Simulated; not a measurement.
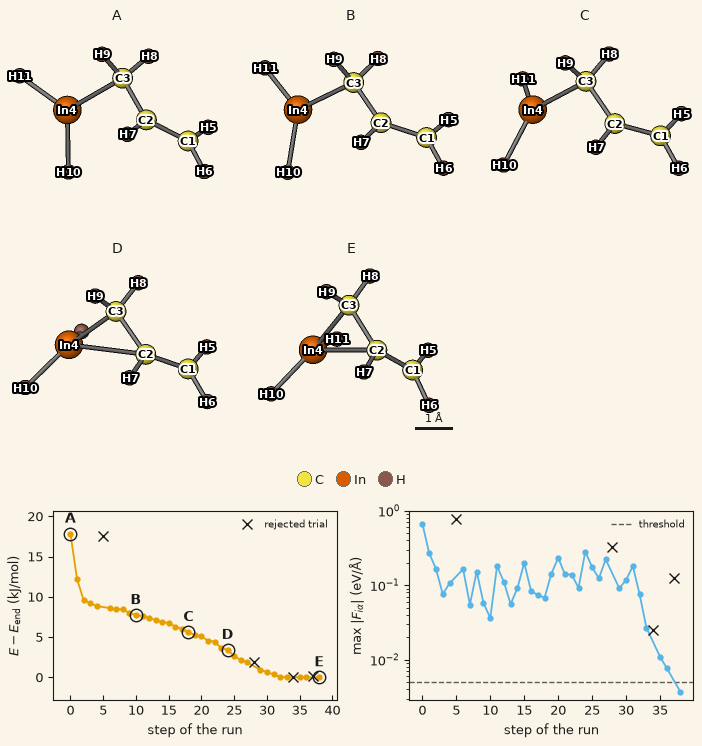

Frames of a relaxation of C3H7In, marked on the history of the run. The picture is a ball-and-stick view, seen at a tilt.

The start comes from GFN2-xTB.

Computed with RKS PBE0-D4/def2-TZVP.

Input file:
```yaml
crystal:
  periodic: [false, false, false]
  atoms:
    - {symbol: C, position_ang: [-0.384010, 1.783610, 0.490460]}
    - {symbol: C, position_ang: [0.103780, 0.613120, 0.887770]}
    - {symbol: C, position_ang: [-0.463960, -0.691830, 0.520450]}
    - {symbol: In, position_ang: [0.620460, -1.395300, -1.343540]}
    - {symbol: H, position_ang: [-1.275410, 1.844240, -0.117070]}
    - {symbol: H, position_ang: [0.064000, 2.716830, 0.786370]}
    - {symbol: H, position_ang: [0.996520, 0.589430, 1.506790]}
    - {symbol: H, position_ang: [-1.522130, -0.630270, 0.261410]}
    - {symbol: H, position_ang: [-0.309180, -1.458080, 1.282020]}
    - {symbol: H, position_ang: [1.581760, -0.315930, -2.325360]}
    - {symbol: H, position_ang: [0.588170, -3.055810, -1.949320]}
basis:
  gaussian: {orbitals: def2-TZVP}
hamiltonian: {xc: pbe0, dispersion: d4}
relax: {f_tol: 0.005, max_steps: 150}
```

Run as
```bash
dft run in.yaml --threads 4 --pin off --events-out ev --progress --plain --max-ram 10444MiB
```

> Describe the path.

The atom that moves furthest after the best rigid fit is H11 (2.48 Å). By element the largest moves are H 2.48 Å, C 0.54 Å, In 0.41 Å. Some distances before and after: C1–In4 3.805 → 2.964 Å, C2–In4 3.046 → 2.544 Å, C3–In4 2.268 → 2.207 Å, In4–H11 1.768 → 1.716 Å. Bond angles that change, for instance: C2–C3–In4 107.2° → 85.1°, H10–In4–H11 113.4° → 128.2°, C3–In4–H11 124.3° → 112.8°. Among other motions, groups turn about C3–In4 by about 90°. The energy falls by 17.8 kJ/mol in 34 accepted moves (38 points after the start). Largest force component: 0.67 eV/Å at the start, 0.0037 eV/Å at the end. The line search rejected the trial steps at points 5, 28, 34, 37 of the run, counted from 0. From step 0 to 10: H10 moves most (0.53 Å), energy −10.1 kJ/mol. From step 10 to 18: H11 moves most (0.86 Å), energy −2.11 kJ/mol. From step 18 to 24: H11 moves most (0.85 Å), energy −2.22 kJ/mol. From step 24 to 38: H11 moves most (0.63 Å), energy −3.39 kJ/mol.

```csv
step,"E − E(0), kJ/mol","largest force component, eV/Å",note
0,0.00,0.6725,
1,-5.62,0.2694,
2,-8.22,0.1661,
3,-8.62,0.0764,
4,-9.00,0.1057,
5,-0.26,0.7669,rejected
6,-9.23,0.1646,
7,-9.37,0.0550,
8,-9.41,0.1529,
9,-9.84,0.0581,
10,-10.12,0.0363,
11,-10.22,0.1806,
13,-10.71,0.0558,
14,-11.03,0.0915,
16,-11.55,0.0846,
17,-11.80,0.0737,
19,-12.58,0.1424,
20,-12.76,0.2336,
22,-13.40,0.1388,
23,-14.19,0.0920,
25,-15.21,0.1752,
26,-15.70,0.1233,
28,-15.95,0.3246,rejected
29,-16.91,0.0912,
31,-17.47,0.1809,
32,-17.77,0.0756,
34,-17.83,0.0248,rejected
35,-17.84,0.0110,
37,-17.69,0.1259,rejected
38,-17.85,0.0037,
```

Timing: the PBE0-D4/def2-TZVP relaxation behind this (11 atoms in its input) needed 1.8 min (wall time) on 4 threads of Arm Neoverse V1. The host was shared, and the program was a development build.
